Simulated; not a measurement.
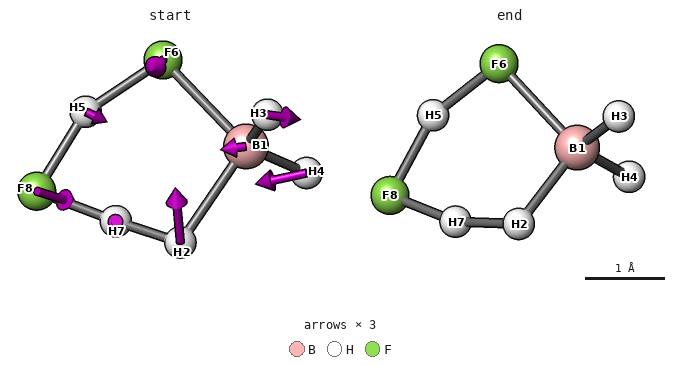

The structure of BH5F2 (coarse preliminary run) before (left) and after (right) a saddle-point search, at one scale. The purple arrows give the displacements, magnified 3 times.

A ball-and-stick model, seen at a tilt.

The reaction that was planned forms B1–F6, H5–F8, H2–H7 and breaks B1–H2, H5–F6, H7–F8 (atoms numbered from 1 in input order).

Method: RKS PBE0-D4/def2-SVP.

> What changed between the two?

The atom that moves furthest after the best rigid fit is H2 (0.29 Å). By element the largest moves are H 0.29 Å, F 0.26 Å, B 0.12 Å. Among the contacts that change: B1–H2 1.512 → 1.302 Å, B1–F6 1.678 → 1.546 Å, H7–F8 1.208 → 1.115 Å, H2–H7 0.981 → 1.063 Å. Bond angles that change, for instance: H3–B1–H4 126.8° → 120.5°. Among other motions, groups turn about B1–F6 by about 20°. The search converged after 19 steps with a largest force component of 0.0024 eV/Å and a curvature of −6.51 eV/Å² along the mode that it followed. The run took roughly 80 core-seconds on a shared host.
